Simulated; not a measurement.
# Quasiparticle gap of GeH (hydrogen-terminated (111) film, 2 layers), part 2 of 2

How far does one-shot GW move the PBEsol gap of GeH (hydrogen-terminated (111) film, 2 layers)?

PBEsol, then G0W0 on it, plane waves, PAW. Known limits of the many-body steps: not at the basis limit; coarse mesh for a sheet; no spin-orbit coupling.

So far. Step 3 (The PBEsol band structure): The gap is direct, at Γ.

## Step 4: One-shot GW

Now the one-shot GW correction: screening in the RPA, then the self-energy of the levels asked for. This step takes PAW set soft_1 files.

This step: G0W0 on PBEsol, plane waves, PAW; PAW set soft_1.

File input.yaml:

```yaml
crystal:
  lattice:
    - [4.000810168, 0.0, 0.0]
    - [2.000405084, 3.4648032412, 0.0]
    - [0.0, 0.0, 30.9]
  atoms:
    - { symbol: Ge, position: [0.6666666667, 0.6666666667, 0.4880669943] }
    - { symbol: Ge, position: [0.0, 1.0, 0.5119330057] }
    - { symbol: H, position: [0.6666666667, 0.6666666667, 0.4380182977] }
    - { symbol: H, position: [0.0, 1.0, 0.5619817023] }
  periodic: [true, true, false]
kpoints:
  mp_grid: { grid: [6, 6, 1] }
hamiltonian:
  xc: pbesol
  pseudopotentials: { kind: paw, paw: { folder: soft_1 }, xc_functional: pbe }
scf:
  occupations: { method: fixed }
  convergence: { dr2_threshold: 1.0e-10 }
gw:
  n_empty_bands: 631
  ecut_chi: 75.0
  qp_bands: [v2, c2]
  qp_kpoints: band_edges
  screening: { model: contour_deformation }
```

Launch:

```console
dft run input.yaml --threads 3 --pin off --max-ram 92160MiB --backend cuda --events-out ev --progress --plain --runs-dir out --devices 1 --max-vram 13GiB
```

Numbers of over 12 decimals in the logs are rounded to 6 here.

Log:

```text
GPUs: using 1 of 1 available (devices: 1).
[...]
GPU FFT provider: cuFFT
GPU libraries: cuBLAS 13.8.2, cuFFT 12.4.0, cuSOLVER 12.3.4
Crystal: 4 atoms, lattice volume = 428.336 Å³
Basis set: ecut = 420 eV, 8419 PW (Γ)
Bands: 19, of which v1, the nominal top of the filled ones, is band 15 counted from 1 (14 counted from 0)
Symmetry: 12 space group operations
[...]
k-points: 7 of 36
[...]
GPU buffer pool allocated for 157464 grid points (all kernels)
[...]
SCF iter   1: F=—  HF=-8538.303749 eV  |F-HF|=—  |Δ(HF+E_count)|=         —  Δρ=2.13e-2  dr2=1.68e0  ethr=3.10e-3  ⟨swp⟩=6.7  Hψ=642  notcnv=0  defer=9
[...]
SCF iter   9: F=-8537.787209 eV  HF=-8537.787209 eV  |F-HF|=4.91e-11  |Δ(HF+E_count)|=   1.43e-9  Δρ=7.57e-8  dr2=2.05e-11  ethr=1.00e-12  ⟨swp⟩=12.0  Hψ=777  notcnv=0
SCF 1 converged in 9 iterations: F = -8537.787209 eV  dr2 = 2.05e-11
[...]
NSCF: frozen V_eff on 7 k-points
the band table was solved once the SCF had ended and its energy, with any forces and stress, was formed, with the checks that follow a solve (961 applications of the Hamiltonian). They found nothing against the state; the energy, forces and stress were not computed again (output.eigenvalues in the input reference)
[...]
G₀W₀ screening: q 1/7
[... further progress lines ...]
SCF converged after 9 iterations
Free energy (F): -8537.787209 eV
[...]
Internal energy: -8537.787209 eV  (E = F + TS)
E sigma→0 (E₀):  -8537.787209 eV
Fermi energy:    -4.843838 eV
[...]
--- Band table (eV; the first three rows and the last of 7) ---
  k-point 0: bands = [... 11 lower, -11.1230, -7.3154, -4.8438, -4.8438, -3.6176, -1.0615, -0.6769, -0.6769]
  k-point 1: bands = [... 11 lower, -11.1518, -7.3463, -6.9018, -5.3886, -2.3454, -0.8013 (-0.8013°), -0.6458, 0.1622]
  k-point 2: bands = [... 11 lower, -11.7165, -8.3878, -7.4688, -6.1364, -2.7713, -0.6516, -0.2289, 0.8169]
  k-point 6: bands = [... 11 lower, -13.3433, -8.2614, -7.9296, -7.9296, -0.6259, -0.2737, -0.2737, 2.1412]
  ° read free of the cell's end (the report's vacuum.weakly_bound_levels)
--- G₀W₀: contour deformation, 7 samples at zero and on the imaginary axis and 2 off it, 36 q-points, 631 empty bands' worth ---
  eigenvalues of the whole cell's RPA ε∞ on this k-mesh (on a slab, of 1 + 4πα/V) = 1.1161, 4.1480, 4.1480; static W/v taken at q = 0 is 0.480380
  gw.qp_kpoints: band_edges: 5 of 7 stored k-points solved, in 1 pass; an edge of the gap read off the rows below is read off those points alone
    valence top: of the k-points left out ik 5 came nearest to being solved in a further pass, in band 15 (counted from 1, as in the quasiparticle table): it holds the edge there only if its correction is more favourable than any solved in that band by at least 2.430 eV; those differ by 0.088 eV
    conduction bottom: of the k-points left out ik 5 came nearest to being solved in a further pass, in band 16 (counted from 1, as in the quasiparticle table): it holds the edge there only if its correction is more favourable than any solved in that band by at least 2.184 eV; those differ by 0.184 eV
  `?` marks the rows in doubt; gw_qp.tsv's column doubts and the gw_qp event give each row's grounds
    ik  band        ε_KS         Σx   Σc(E_QP)       V_xc       Z   E_QP_lin       E_QP  E_QP is
     0    14     -4.8438   -15.4570     0.8488   -14.1370  0.7018    -5.3340    -5.3151  root
     0    15     -4.8438   -15.4570     0.8488   -14.1370  0.7018    -5.3340    -5.3151  root
     0    16     -3.6176   -10.3999    -3.1906   -14.2124  0.7115    -2.9584    -2.9957  root
     0    17     -1.0615    -3.2218    -2.5447    -6.1357  0.7581    -0.6823    -0.6923  root
     1    14     -6.9018   -15.2664     1.5043   -13.2418  0.6802    -7.4507    -7.4221  root
     1    15     -5.3886   -15.2251     1.0136   -13.7151  0.6970    -5.9060    -5.8850  root
     1    16     -2.3454    -8.7777    -3.4695   -12.7916  0.7064    -1.7742    -1.8010  root
     1    17     -0.8013    -3.7242    -2.7651    -6.9263  0.7494    -0.3489    -0.3643  root
     2    14     -7.4688   -16.1895     2.6532   -12.6157  0.6767    -8.4998    -8.3894  root ?
     2    15     -6.1364   -15.1748     1.3391   -13.2969  0.6891    -6.7009    -6.6751  root
     2    16     -2.7713    -7.8350    -3.4004   -11.7170  0.7110    -2.2699    -2.2898  root
     2    17     -0.6516    -4.7261    -3.4536    -8.6422  0.7208    -0.1708    -0.1891  root
     3    14     -7.6488   -16.0815     2.6607   -12.5156  0.6744    -8.6594    -8.5540  root ?
     3    15     -6.4266   -15.1833     1.4706   -13.1589  0.6866    -7.0089    -6.9805  root
     3    16     -2.8985    -8.0641    -3.3971   -11.9397  0.7096    -2.4006    -2.4201  root
     3    17     -1.1293    -4.6743    -3.4179    -8.5156  0.7216    -0.6909    -0.7058  root
     4    14     -7.4739   -16.1286     2.6448   -12.5659  0.6764    -8.5012    -8.3918  root ?
     4    15     -6.5005   -14.7577     1.4098   -12.7886  0.6850    -7.0894    -7.0598  root
     4    16     -1.0448    -5.6398    -3.3513    -9.4290  0.7200    -0.5907    -0.6069  root
     4    17     -0.9869    -8.5947    -3.9899   -13.1836  0.6884    -0.3511    -0.3879  root
```

It took 37 s on 1 × NVIDIA H100 80GB HBM3 (shared by 6 runs) with 3 threads of AMD EPYC 7R13 (Zen 3), shared host; peak memory 2.3 GiB.

This step gave:

```yaml
bands_summed: 646
plane_waves_in_the_screening_matrix: 613
q_points_in_the_mesh: 36
g0w0_gap_on_the_mesh: 2.319 eV
k_of_the_valence_top: 0, 0, 0
k_of_the_conduction_bottom: 0, 0, 0
starting_gap_on_the_mesh: 1.226 eV
z_at_the_valence_top: 0.7018
z_at_the_conduction_bottom: 0.7115
least_direct_g0w0_gap_on_the_computed_points: 2.319 eV
```

The gap on the mesh goes from 1.23 eV to 2.32 eV, a correction of +1.09 eV. Between the two edge states, bare exchange in place of the xc potential would open the gap by 5.13 eV, and correlation takes back 4.04 eV.

Limits: finite bands, cutoff and mesh; coarse mesh for a sheet; no spin-orbit coupling. v1 is the top filled band, c1 the lowest empty one. The levels before and after the correction (eV, zero at the valence-band top of each column):

|  | conduction bottom | valence top |
| --- | --- | --- |
| Kohn-Sham | 1.23 | 0.00 |
| G0W0 | 2.32 | 0.00 |

|  | level | occupation | energy (eV) |
| --- | --- | --- | --- |
| Kohn-Sham | Γ v2-v1 | 2 | 0.000 |
| Kohn-Sham | Γ c1 | 0 | 1.226 |
| Kohn-Sham | Γ c2 | 0 | 3.782 |
| G0W0 | Γ v2-v1 | 2 | 0.000 |
| G0W0 | Γ c1 | 0 | 2.319 |
| G0W0 | Γ c2 | 0 | 4.623 |

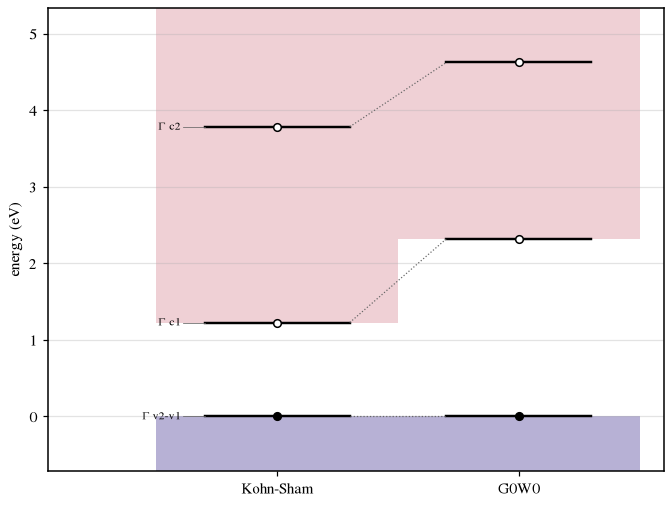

Levels before and after the correction. Shaded: valence and conduction bands. Filled marks are occupied levels, open marks empty ones.

How the two edges are built up, in eV (the quasiparticle level is the starting level plus Σx plus Σc less Vxc):

| run | edge | start | Σx | Σc | Vxc | Z | QP |
| --- | --- | --- | --- | --- | --- | --- | --- |
| G0W0 | valence top | -4.84 | -15.46 | 0.85 | -14.14 | 0.70 | -5.32 |
| G0W0 | conduction bottom | -3.62 | -10.40 | -3.19 | -14.21 | 0.71 | -3.00 |

## Step 5: What spin-orbit coupling does to the gap

Spin-orbit coupling can split or shift the edges; a non-collinear run measures by how much.

This step: DFT, PBEsol with spin-orbit coupling, plane waves, PAW; PAW set soft_1.

File input.yaml:

```yaml
crystal:
  lattice:
    - [4.000810168, 0.0, 0.0]
    - [2.000405084, 3.4648032412, 0.0]
    - [0.0, 0.0, 30.9]
  atoms:
    - { symbol: Ge, position: [0.6666666667, 0.6666666667, 0.4880669943] }
    - { symbol: Ge, position: [0.0, 1.0, 0.5119330057] }
    - { symbol: H, position: [0.6666666667, 0.6666666667, 0.4380182977] }
    - { symbol: H, position: [0.0, 1.0, 0.5619817023] }
  periodic: [true, true, false]
kpoints:
  mp_grid: { grid: [6, 6, 1] }
  band_path:
    path: [[0.0, 0.0, 0.0], [0.5, 0.0, 0.0], [0.6666666667, 0.3333333333, 0.0]]
    npoints: 1
hamiltonian:
  xc: pbesol
  pseudopotentials: { kind: paw_fr, paw: { folder: soft_1 }, xc_functional: pbe }
scf:
  occupations: { method: fermi_dirac, width: 0.02 }
  n_extra_bands: 10
magnetization:
  noncollinear: true
  spin_orbit: true
output:
  eigenvalues: true
  forces: true
  stress: true
```

Log:

```text
[...]
GPUs: using 1 of 1 available (devices: 1).
[...]
non-collinear run that drives no moment, with spin-orbit: no starting moment large enough to seed its density (crystal.atoms[].spin), no starting occupations that ask for one, no magnetisation constraint and no magnetic field, so the semilocal B_xc is pinned to zero
[...]
GPU FFT provider: cuFFT
GPU libraries: cuBLAS 13.8.2, cuFFT 12.4.0, cuSOLVER 12.3.4
Crystal: 4 atoms, lattice volume = 428.336 Å³
Basis set: ecut = 420 eV, 8419 PW (Γ), exchange–correlation on 54×54×432 points (8 copies of the dense FFT grid, shifted against one another)
Bands: 40, of which v1, the nominal top of the filled ones, is band 30 counted from 1 (29 counted from 0)
Symmetry: 12 space group operations + 12 with time reversal
[...]
k-points: 7 of 36
Projection manifold: j_resolved (fully-relativistic pseudo-atomic orbitals)
[...]
GPU buffer pool allocated for 157464 grid points (all kernels)
[...]
SCF iter   1: F=—  HF=-8538.494309 eV  |F-HF|=—  |Δ(HF+E_count)|=         —  Δρ=2.13e-2  dr2=1.69e0  dr2_m=0.00e0 (ungated)  ethr=3.10e-3  |M|=0.00e0 ∫|m|=0.00e0 μB  |m|>n=0.0e0 m-floor=0.0e0 τ_xc=0.0e0  β_m=0.30  ⟨swp⟩=13.3  Hψ=942  notcnv=0
[...]
SCF iter   8: F=-8537.975478 eV  HF=-8537.975478 eV  |F-HF|=1.48e-8  |Δ(HF+E_count)|=   2.29e-7  Δρ=7.85e-7  dr2=2.71e-9  dr2_m=0.00e0 (ungated)  ethr=3.33e-10  |M|=0.00e0 ∫|m|=0.00e0 μB  |m|>n=0.0e0 m-floor=0.0e0 τ_xc=0.0e0  ⟨swp⟩=22.4  Hψ=1000  notcnv=0
SCF 1 converged in 8 iterations: F = -8537.975478 eV  dr2 = 2.71e-9
[...]
SCF converged after 8 iterations
Magnetization: |M| = 0.0000 μB,  M = (+0.0000, +0.0000, +0.0000) μB
Absolute magnetization: 0.0000 μB (∫|m|)
  site 0: m = (+0.0000, +0.0000, +0.0000) μB, |m| = 0.0000 μB  (R = 0.64 Å)
  site 1: m = (+0.0000, +0.0000, +0.0000) μB, |m| = 0.0000 μB  (R = 0.64 Å)
  site 2: m = (+0.0000, +0.0000, +0.0000) μB, |m| = 0.0000 μB  (R = 0.64 Å)
  site 3: m = (+0.0000, +0.0000, +0.0000) μB, |m| = 0.0000 μB  (R = 0.64 Å)
Free energy (F): -8537.975478 eV
[...]
Internal energy: -8537.975478 eV  (E = F + TS)
E sigma→0 (E₀):  -8537.975478 eV
Fermi energy:    -4.181514 eV
[...]
--- Forces (eV/Å), atoms counted from 1 ---
  atom   1  Ge     0.00000000     0.00000000    -0.01573725
  atom   2  Ge     0.00000000    -0.00000000     0.01573725
  atom   3  H      0.00000000    -0.00000000     0.00790305
  atom   4  H     -0.00000000     0.00000000    -0.00790305
  max |Σ_I F_I| component: 9.25e-18 eV/Å
--- 2D stress c σ (N/m, compression-positive) ---
        0.153735      -0.000000       0.000000
        0.000000       0.153735       0.000000
        0.000000       0.000000       0.000000
  P = ½ c Tr σ = 0.1537 N/m
--- Band table (eV; the first three rows and the last of 7) ---
  k-point 0: bands = [... 26 lower, -4.9406, -4.9406, -4.7466, -4.7466, -3.6165, -3.6165, -1.0672 (-1.0673°), -1.0672 (-1.0673°), ... 6 higher]
  k-point 1: bands = [... 26 lower, -6.9011, -6.9011, -5.3870, -5.3870, -2.3457, -2.3457, -0.8026 (-0.8026°), -0.8026 (-0.8026°), ... 6 higher]
  k-point 2: bands = [... 26 lower, -7.4713, -7.4713, -6.1349, -6.1349, -2.7704, -2.7704, -0.6510, -0.6510, ... 6 higher]
  k-point 6: bands = [... 26 lower, -7.9416, -7.9416, -7.9113, -7.9113, -0.6254, -0.6254, -0.2840, -0.2840, ... 6 higher]
  ° read free of the cell's end (the report's vacuum.weakly_bound_levels)
```

It took 12 s on 1 × NVIDIA H100 80GB HBM3 (shared by 6 runs) with 3 threads; peak memory 1 GiB; 8.8 s of CPU time.

Numbers from this step:

* gap: 1.130 eV
* valence top at: Γ
* conduction bottom at: Γ
* least direct gap: 1.130 eV
* cell height: 30.9 Å
* thickness between outer atoms: 3.830 Å
* ionisation potential (top face): 4.746 eV
* electron affinity (top face): 3.616 eV

The gap stands −0.10 eV against PBEsol.

With spin-orbit coupling the PBEsol gap goes from 1.226 eV to 1.130 eV, a change of −0.096 eV, read at the same corners and edge points and on the mesh. Added to the G0W0 gap, 2.319 eV, it gives 2.223 eV.

## Step 6: Results

```yaml
pbesol_gap: 1.23 eV, direct
g0w0_gap_on_the_mesh: 2.32 eV, from k = Γ to k = Γ
with_the_spin_orbit_change: 2.22 eV
gw_settings: 6×6×1 mesh, 631 empty bands, screening to 75 eV, PAW set soft_1 files
known_limits: not at the basis limit; coarse mesh for a sheet
```

**Reading.** G0W0 changes the gap by +1.09 eV, from 1.23 eV to 2.32 eV on the mesh: the valence edge shifts by −0.47 eV and the conduction edge by +0.62 eV on the run's own scale; in a sheet such absolute shifts are far from their band limit. Z is 0.70 and 0.71 at the edges, as usual for well-defined quasiparticles. The GW step took 37 s, about 3.0 times the 12 s of the PBEsol step. Bands and cutoff are finite, so the gap is not at the basis limit. The miss can reach some tenths of an eV and take either sign; the mesh is an error of its own. In a film the band edges may be surface states, so its gap need not approach the bulk's. At these cutoffs the gaps of films stand short of the band limit, often by tenths of an eV, while the trend with thickness is less touched. The mesh in the plane is coarse for a sheet; gap and any exciton binding can still move on denser ones.

[Paths, hosts, dates, memory and timing lines, banners, echoed tables and standing remarks are left out of the program output.]

[Logs are printed without paths, hosts, clocks, repeated set-up lines and the standing remarks that a program may print on its own settings, such as how far it seeks lower states.]

[Runs of the session that timed out or met a known fault of the program may be left out.]

[Cells called generated may have been cut or substituted from an entry of the Crystallography Open Database or the Materials Project.]

[Hosts, paths, dates, database ids (printed as entryN), source tags and the programs' standing remarks are cut or masked in the printed files.]
